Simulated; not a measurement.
CH₈BPSSi (SMILES PBC[SiH2]S)

The calculation's input:

```
crystal:
  periodic: [false, false, false]
  atoms:
    - { symbol: P, position_ang: [-2.3089, 0.8668, 0.5639] }
    - { symbol: B, position_ang: [-1.0242, -0.4824, 0.5208] }
    - { symbol: C, position_ang: [0.405, -0.2015, 1.0733] }
    - { symbol: Si, position_ang: [1.7735, -0.3742, -0.2838] }
    - { symbol: S, position_ang: [1.4052, 1.1305, -1.784] }
    - { symbol: H, position_ang: [-1.62002, 1.72358, 1.54662] }
    - { symbol: H, position_ang: [-3.13888, 0.22975, 1.56706] }
    - { symbol: H, position_ang: [-1.2434, -1.5158, 0.0474] }
    - { symbol: H, position_ang: [0.5018, 0.8412, 1.5444] }
    - { symbol: H, position_ang: [0.6637, -0.9326, 1.9145] }
    - { symbol: H, position_ang: [1.5642, -1.7125, -0.8786] }
    - { symbol: H, position_ang: [3.0658, -0.2341, 0.3077] }
    - { symbol: H, position_ang: [0.1114, 0.6283, -2.1667] }
basis:
  gaussian: { orbitals: def2-SVP }
hamiltonian:
  xc: blyp
relax:
  f_tol: 0.015
  max_steps: 40
output:
  orbitals: {}
```

Run with:

```sh
dft run input.yaml --threads 2 --pin off --max-ram 3072MiB --backend cpu --events-out ev --progress --plain --runs-dir out
```

The fields are those of the relaxed geometry.

These are results of RKS BLYP/def2-SVP, not measurements.

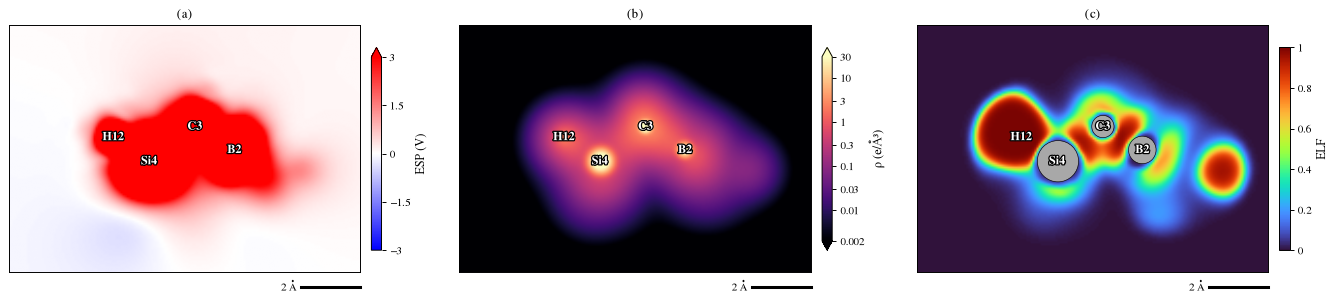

Figure 1. (a) electrostatic potential; (b) total electron density; (c) electron localisation function on the plane of atoms C3, Si4 and H12. Grey discs cover the atomic cores in the ELF map.

Interpret the plot.

Answer.
- The section cuts through B, C, Si and H sites.
- C–B (1.56 Å): ρ is about 1.4 e/Å³ halfway; the ELF peaks at about 1 between the atoms; localised, covalent bonding.
- C–Si (1.92 Å): ρ at the midpoint is about 0.84 e/Å³; the ELF peaks at about 0.95 between the atoms (a covalent bond).
- In this plane, outside the dense part of the molecule, the potential is most negative (−0.4 V) near S5, which lies off the plane.

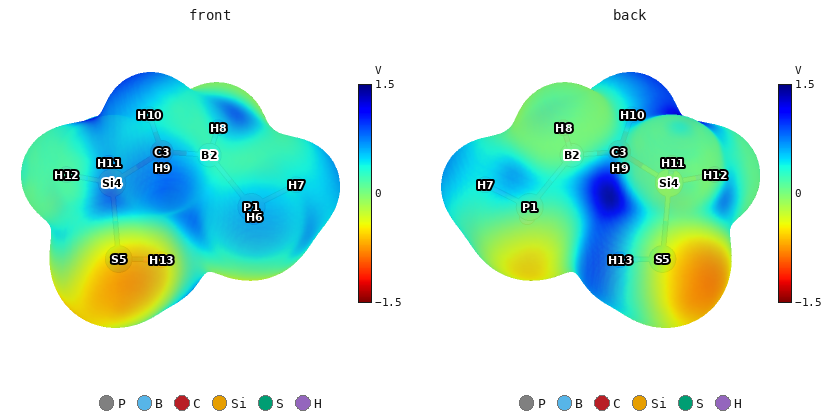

Figure 2. The molecular electrostatic potential painted on the density surface at 0.002 e/bohr³, seen from the front and from behind; red is negative and blue positive.

Describe the electrostatic potential map.

Answer. The most negative region (about −0.8 V) lies over S5, the most positive (about +1.3 V) over B2 and Si4.

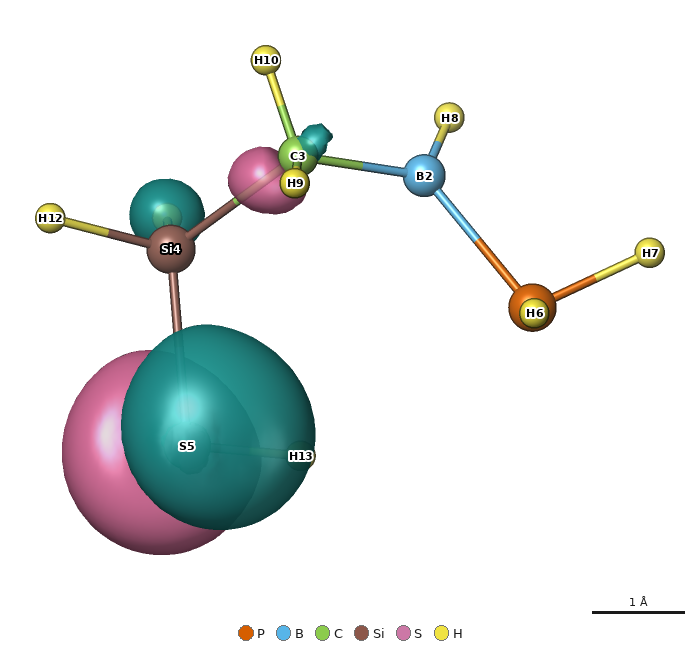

Figure 3. One frontier orbital at ±0.15 Å⁻³ᐟ² (teal and pink are the two phases), seen at a tilt.

Which orbital is it: HOMO or LUMO?

Answer. The HOMO, at −5.79 eV. By Hirshfeld shares it lies mainly on S5 (about 80 %); largely a lone pair of S5.

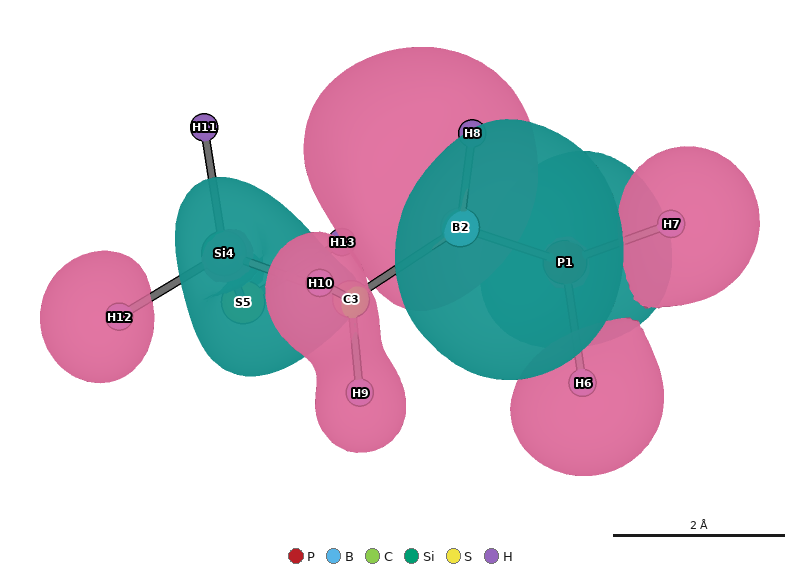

Figure 4. The LUMO at ±0.06 Å⁻³ᐟ² (teal and pink are the two phases), seen from one side.

Describe this orbital and give its energy.

Answer. It lies mainly on B2 (about 45 %), P1 (about 20 %), C3 (about 10 %) and Si4 (about 10 %). Its energy is −2.16 eV.

Run time: the BLYP/def2-SVP relaxation behind this (13 atoms in its input) needed 31 s (wall time) on 2 threads of Intel Xeon Platinum 8488C (Sapphire Rapids), with a peak memory of 0.21 GiB. The host was shared with other jobs. The program was a development build.
